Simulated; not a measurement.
```sh
dft run in.yaml --threads 2 --pin off --events-out ev --progress --plain --max-ram 20480MiB --backend cuda --devices 0, --max-vram 18GiB
```

```yaml
crystal:
  periodic: [false, false, false]
  atoms:
    - {symbol: C, position_ang: [0.559741, -1.286402, -1.625587]}
    - {symbol: Si, position_ang: [0.836288, -0.094580, -0.223197]}
    - {symbol: O, position_ang: [1.009314, 1.430775, -0.843517]}
    - {symbol: Si, position_ang: [-0.969196, 0.089774, 1.275683]}
    - {symbol: O, position_ang: [-0.958310, 1.733794, 1.550906]}
    - {symbol: H, position_ang: [0.492287, -2.311614, -1.251530]}
    - {symbol: H, position_ang: [-0.360216, -1.054204, -2.165923]}
    - {symbol: H, position_ang: [1.393735, -1.239267, -2.330601]}
    - {symbol: H, position_ang: [2.067374, -0.503734, 0.517305]}
    - {symbol: H, position_ang: [0.647860, 2.129109, -0.291011]}
    - {symbol: H, position_ang: [-0.814364, -0.664149, 2.555157]}
    - {symbol: H, position_ang: [-2.281635, -0.331007, 0.697351]}
    - {symbol: H, position_ang: [-1.622889, 2.101506, 2.134973]}
basis:
  gaussian: {orbitals: def2-TZVPP}
hamiltonian: {xc: {name: wB97X-V}}
output: {orbitals: {seedname: orbitals}}
```

What structure does this define?

Formula CH8O2Si2. SMILES: `C[Si@@H](O)[SiH2]O`. It has no ring. Among its groups: Si–H bond, Si–O bond. The point group is C1. Coordination: 1 C tetrahedral; 2 Si tetrahedral; 2 O bent.

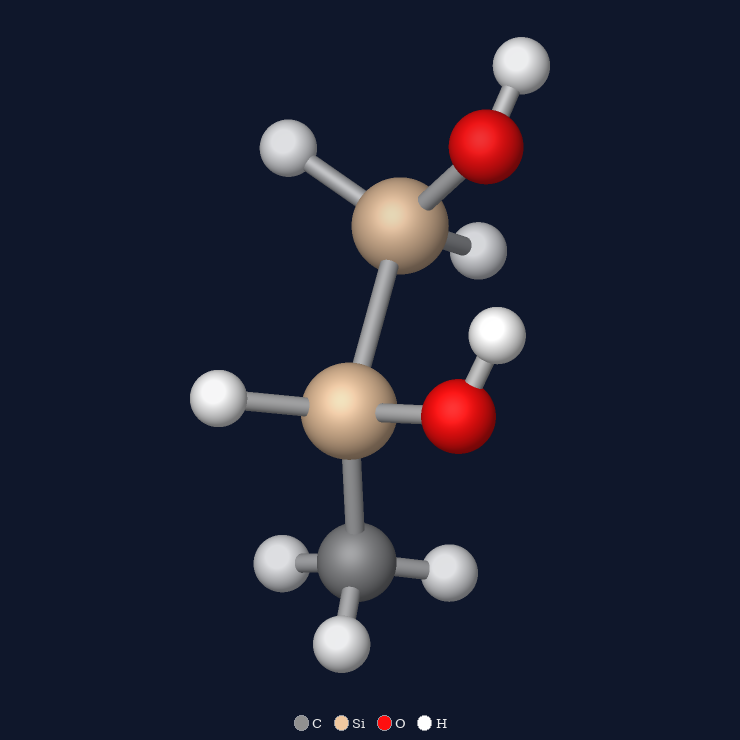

Cost: the wB97X-V/def2-TZVPP single point behind this (13 atoms in its input) needed 6 s of wall time on one NVIDIA H100 GPU, with 2 threads of AMD EPYC 7R13. The host and GPU were shared, so the time is rough. The program was a development build.
